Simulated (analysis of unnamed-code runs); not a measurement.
# Configuration coordinates: V_F in LiF

An F vacancy (V_F) in LiF (Fm3̄m), neutral, in a supercell of 64 atoms. The excited state was held by fixing the occupations (ΔSCF, r²SCAN). Points are runs on the straight line between the two relaxed structures, lines harmonic fits. The two panels have one scale, with a break between them.

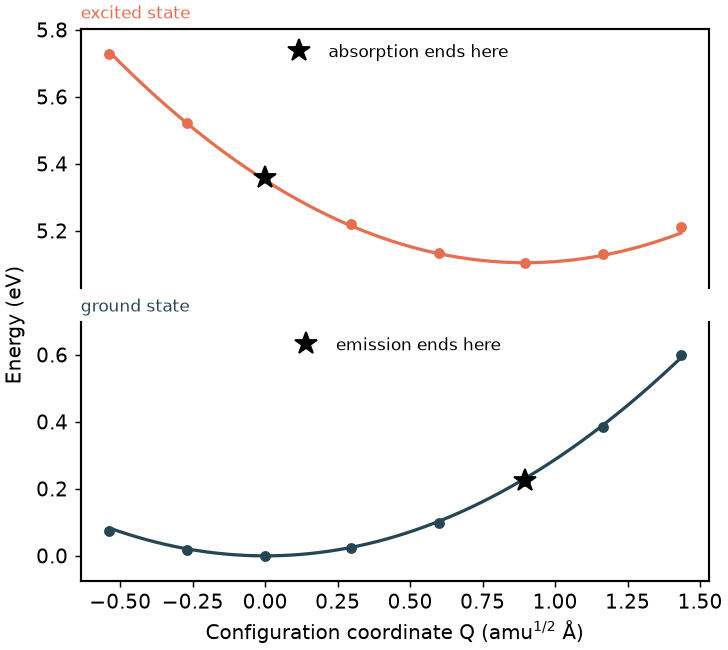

The two minima lie 0.90 amu¹ᐟ² Å apart, and the upper one is 5.10 eV higher. Absorption, straight up from the ground state's minimum, takes 5.36 eV and emission gives back 4.88 eV, so the Stokes shift is 0.48 eV. The zero-phonon line between the minima is at 5.10 eV. The curvatures amount to vibrations of 49 meV below and 51 meV above; with the relaxation energies of 0.22 and 0.25 eV this gives Huang–Rhys factors of 4.6 and 5.0. One effective coordinate stands for all vibrations here.

Unless a measurement is named, the values are calculated.

Measured cost of this study's runs, whether or not they are used above, all on 4 threads of Arm Neoverse V2, shared host:

| run | level | formula | atoms | charge | k-mesh | cutoff | runs | wall time |
| --- | --- | --- | --- | --- | --- | --- | --- | --- |
| relaxation of atoms | r2SCAN, spin-polarised | Li32F31 | 63 | 0 | 1×1×1 | 500 eV | 1 | 65 s |
| relaxation of atoms | r2SCAN | Li32F31 | 63 | +1 | 1×1×1 | 500 eV | 1 | 33 s |
| relaxation of atoms | r2SCAN | Li32F31 | 63 | -1 | 1×1×1 | 500 eV | 1 | 27 s |
| write-host-input (post-processing) | r2SCAN | LiF | 2 | 0 | – | – | 2 | 0.25 to 0.3 s each |
| SCF | r2SCAN | LiF | 8 | 0 | 2×2×2 | 500 eV | 1 | 0.46 s |
| SCF and fields at the nuclei, from a saved state | r2SCAN, spin-polarised | Li32F31 | 63 | 0 | 1×1×1 | 500 eV | 1 | 20 s |
| SCF, from a saved state | r2SCAN | Li32F31 | 63 | +1 | 1×1×1 | 500 eV | 1 | 3.7 s |
| SCF, from a saved state | r2SCAN, spin-polarised | Li32F31 | 63 | 0 | 1×1×1 | 500 eV | 20 | 4.3 to 32 s each |
| SCF, from a saved state | r2SCAN | Li32F31 | 63 | -1 | 1×1×1 | 500 eV | 1 | 3.7 s |
| SCF and bands | r2SCAN | LiF | 8 | 0 | 2×2×2 | 500 eV | 1 | 2 s |
| place-levels (post-processing) | r2SCAN | Li32F31 | 63 | 0 | – | – | 1 | 0.29 s |
| relaxation of atoms, from a saved state | r2SCAN, spin-polarised | Li32F31 | 63 | 0 | 1×1×1 | 500 eV | 1 | 64 s |

Each time is that of one step. Some steps read the files of earlier runs, which need not all be listed here.
